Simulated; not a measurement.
# HfSeS (2H monolayer (Janus)): band edges against the vacuum level, part 2 of 2

Wanted: ionisation potential and electron affinity of HfSeS (2H monolayer (Janus)) from density functionals and G0W0.

Density functionals and G0W0, plane waves, PAW, Coulomb interaction cut off across the vacuum. Known limits of the many-body steps: not at the basis limit; coarse mesh for a sheet; no spin-orbit coupling.

So far. Step 4 (PBE0, 6×6×1 mesh): The gap stands +1.41 eV against PBE. Step 5 (G0W0@PBE, 97 bands, 6×6×1 mesh): The gap on the mesh goes from 1.02 eV to 1.78 eV, a correction of +0.77 eV. Between the two edge states, bare exchange in place of the xc potential would open the gap by 5.90 eV, and correlation takes back 5.13 eV. The start differs from the 0.98 eV found before because this mesh misses an edge.

## Step 6: G0W0@PBE, 231 bands, 6×6×1 mesh

Level of this step: G0W0 on PBE, plane waves, PAW.

Another rung: the empty bands reach about as high as the screening cutoff, so the two stay in balance.

input.yaml

```yaml
crystal:
  lattice:
    - [3.6118095784, 0.0, 0.0]
    - [-1.8059047892, 3.1279188485, 0.0]
    - [0.0, 0.0, 29.7]
  atoms:
    - { symbol: Hf, position: [0.3333333333, 0.6666666667, 0.5039189621] }
    - { symbol: S, position: [0.6666666667, 0.3333333333, 0.5545646135] }
    - { symbol: Se, position: [0.6666666667, 0.3333333333, 0.4454353865] }
  periodic: [true, true, false]
kpoints:
  mp_grid: { grid: [6, 6, 1] }
hamiltonian:
  xc: pbe
scf:
  occupations: { method: fixed }
gw:
  n_empty_bands: 207
  ecut_chi: 42.0
  qp_bands: [v2, c2]
  qp_kpoints: band_edges
  screening: { model: contour_deformation }
```

Command:

```console
$ dft run input.yaml --threads 8 --pin off --max-ram 13824MiB --backend cpu --events-out ev --progress --plain --runs-dir out
```

Numbers of over 12 decimals in the logs are rounded to 6 here.

Log:

```text
[...]
Crystal: 3 atoms, lattice volume = 335.534 Å³
Basis set: ecut = 420 eV, 6435 PW (Γ)
Bands: 29, of which v1, the nominal top of the filled ones, is band 24 counted from 1 (23 counted from 0)
Symmetry: 6 space group operations
[...]
k-points: 7 of 36 (time reversal used)
[...]
5    26     -2.4416   -10.8197    -5.0704   -16.7661  0.7180    -1.4553    -1.5657  root ?
     6    23     -8.1813   -17.4238     2.8038   -14.2003  0.6561    -8.5845    -8.6010  root
     6    24     -7.0396   -18.1124     2.4473   -15.3321  0.6890    -7.3812    -7.3727  root
     6    25     -4.7235   -10.1860    -4.1617   -15.0614  0.6980    -3.9566    -4.0098  root
     6    26     -3.2629   -10.0416    -4.9705   -15.8828  0.7648    -2.2978    -2.3921  root
[key lines of the parts left out:]
SCF converged after 9 iterations
Free energy (F): -22096.290201 eV
Fermi energy:    -6.583422 eV
```

It took 39 s on 8 threads of Arm Neoverse V1, shared host; peak memory 3.1 GiB.

This step gave:

```
bands summed                                 : 231
plane waves in the screening matrix          : 181
G0W0 gap on the mesh                         : 1.802 eV
k of the valence top                         : 0, 0, 0
k of the conduction bottom                   : 0, -0.5, 0
starting gap on the mesh                     : 1.015 eV
least direct G0W0 gap on the computed points : 2.242 eV
```

Against the run with 6×6×1 mesh, 73 empty bands, screening to 21 eV, the gap moves by +0.02 eV.

## Step 7: G0W0@PBE, 470 bands, 6×6×1 mesh

Changes to input.yaml since step 6:

```diff
@@ -16,5 +16,6 @@
   occupations: { method: fixed }
+  convergence: { dr2_threshold: 1.0e-10 }
 gw:
-  n_empty_bands: 207
-  ecut_chi: 42.0
+  n_empty_bands: 446
+  ecut_chi: 70.0
   qp_bands: [v2, c2]
```

Log:

```text
[...]
Crystal: 3 atoms, lattice volume = 335.534 Å³
Basis set: ecut = 420 eV, 6435 PW (Γ)
Bands: 29, of which v1, the nominal top of the filled ones, is band 24 counted from 1 (23 counted from 0)
Symmetry: 6 space group operations
[...]
k-points: 7 of 36 (time reversal used)
[...]
1    26     -2.6706   -10.5337    -4.0938   -15.2896  0.7172    -1.9711    -2.0084  root
[...]
6    23     -8.1812   -17.4238     2.6239   -14.2003  0.6500    -8.7591    -8.7809  root
     6    24     -7.0394   -18.1125     2.2396   -15.3321  0.6832    -7.6063    -7.5803  root
     6    25     -4.7232   -10.1859    -4.3187   -15.0613  0.6935    -4.1371    -4.1664  root
     6    26     -3.2627   -10.0416    -5.1583   -15.8828  0.7632    -2.5261    -2.5797  root
[key lines of the parts left out:]
SCF converged after 13 iterations
Free energy (F): -22096.290201 eV
Fermi energy:    -6.583236 eV
```

It took 2.7 min on 8 threads; peak memory 7.3 GiB.

This step gave:

| Property | Result |
| --- | --- |
| bands summed | 470 |
| plane waves in the screening matrix | 479 |
| G0W0 gap on the mesh | 1.895 eV |
| k of the valence top | 0, 0, 0 |
| k of the conduction bottom | 0, -0.5, 0 |
| starting gap on the mesh | 1.015 eV |
| least direct G0W0 gap on the computed points | 2.318 eV |

Against the run with 6×6×1 mesh, 207 empty bands, screening to 42 eV, the gap moves by +0.09 eV.

## Step 8: G0W0@PBE, 843 bands, 6×6×1 mesh

Changes to input.yaml since step 7:

```diff
@@ -16,6 +16,5 @@
   occupations: { method: fixed }
-  convergence: { dr2_threshold: 1.0e-10 }
 gw:
-  n_empty_bands: 446
-  ecut_chi: 70.0
+  n_empty_bands: 819
+  ecut_chi: 105.0
   qp_bands: [v2, c2]
```

Log:

```text
[...]
Crystal: 3 atoms, lattice volume = 335.534 Å³
Basis set: ecut = 420 eV, 6435 PW (Γ)
Bands: 29, of which v1, the nominal top of the filled ones, is band 24 counted from 1 (23 counted from 0)
Symmetry: 6 space group operations
[...]
k-points: 7 of 36 (time reversal used)
[...]
1    26     -2.6708   -10.5338    -4.2161   -15.2897  0.7158    -2.1069    -2.1310  root
[...]
6    23     -8.1813   -17.4238     2.4901   -14.2003  0.6463    -8.8956    -8.9147  root
     6    24     -7.0396   -18.1124     2.0896   -15.3321  0.6808    -7.7785    -7.7304  root
     6    25     -4.7235   -10.1860    -4.4282   -15.0614  0.6912    -4.2574    -4.2763  root
     6    26     -3.2629   -10.0416    -5.2650   -15.8828  0.7683    -2.6416    -2.6867  root
[key lines of the parts left out:]
SCF converged after 9 iterations
Free energy (F): -22096.290201 eV
Fermi energy:    -6.583422 eV
```

Wall time 13 min (8 threads); peak memory 11 GiB.

This step gave:

| Quantity | Value |
| --- | --- |
| bands summed | 843 |
| plane waves in the screening matrix | 727 |
| G0W0 gap on the mesh | 1.971 eV |
| k of the valence top | 0, 0, 0 |
| k of the conduction bottom | 0, -0.5, 0 |
| starting gap on the mesh | 1.015 eV |
| least direct G0W0 gap on the computed points | 2.384 eV |

Against the run with 6×6×1 mesh, 446 empty bands, screening to 70 eV, the gap moves by +0.08 eV.

## Step 9: Edges on one scale

Energies in eV below the vacuum level of the top face. Times are wall times on 8 threads of Arm Neoverse V1, shared host, good to a factor of about two.

```tsv
level	mesh	ionisation potential	electron affinity	difference	time
PBE	6×6×1	6.54	5.56	0.98	2.9 s
HSE06	6×6×1	7.16	5.45	1.70	57 s
PBE0	6×6×1	7.52	5.13	2.39	56 s
G0W0@PBE, 97 bands	6×6×1	6.49	4.70	1.78	13 s
G0W0@PBE, 231 bands	6×6×1	6.76	4.96	1.80	39 s
G0W0@PBE, 470 bands	6×6×1	6.99	5.10	1.90	2.7 min
G0W0@PBE, 843 bands	6×6×1	7.16	5.19	1.97	13 min
```

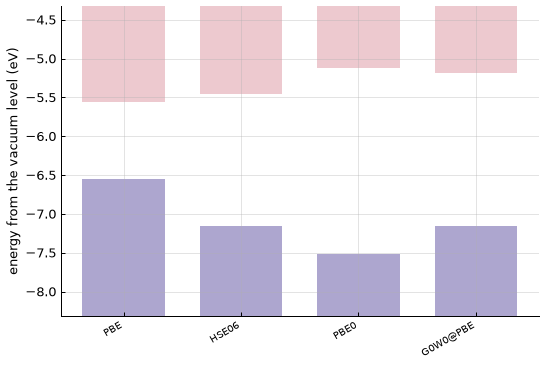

Valence (lower) and conduction (upper) bands against the vacuum level.

## Step 10: Results

| Quantity | Value |
| --- | --- |
| PBE | IP 6.54 eV, EA 5.56 eV |
| HSE06 | IP 7.16 eV, EA 5.45 eV |
| PBE0 | IP 7.52 eV, EA 5.13 eV |
| G0W0@PBE, 843 bands (short of the band limit) | IP 7.16 eV, EA 5.19 eV |
| estimated G0W0 limit | IP 7.37 eV, EA 5.30 eV |
| known limits | not at the basis limit; coarse mesh for a sheet; no spin-orbit coupling |

From 97 to 843 bands the ionisation potential grows by +0.67 eV while the gap changes by +0.19 eV. A line in one over the bands estimates limits of 7.37 eV and 5.30 eV; the pair below gives 7.22 eV for the first, so the estimate is still climbing and is likely low. The 6×6×1 mesh misses a band edge: over a band path and the mesh of a run apart the PBE gap is 0.98 eV, so the G0W0 gap over the zone may lie about 0.03 eV below its value on the mesh. Absolute G0W0 levels, the valence edge above all, usually converge more slowly with bands than the gap, and all values hold for this one mesh. The mesh in the plane is coarse for a sheet; gap and any exciton binding can still move on denser ones. The many-body steps are scalar-relativistic: spin-orbit coupling is not in them.

[Paths, hosts, dates, memory and timing lines, banners, echoed tables and standing remarks are left out of the program output.]

[Logs are printed without paths, hosts, clocks, repeated set-up lines and the standing remarks that a program may print on its own settings, such as how far it seeks lower states.]

[Runs of the session that timed out or met a known fault of the program may be left out.]

[Cells called generated may have been cut or substituted from an entry of the Crystallography Open Database or the Materials Project.]

[Hosts, paths, dates, database ids (printed as entryN), source tags and the programs' standing remarks are cut or masked in the printed files.]
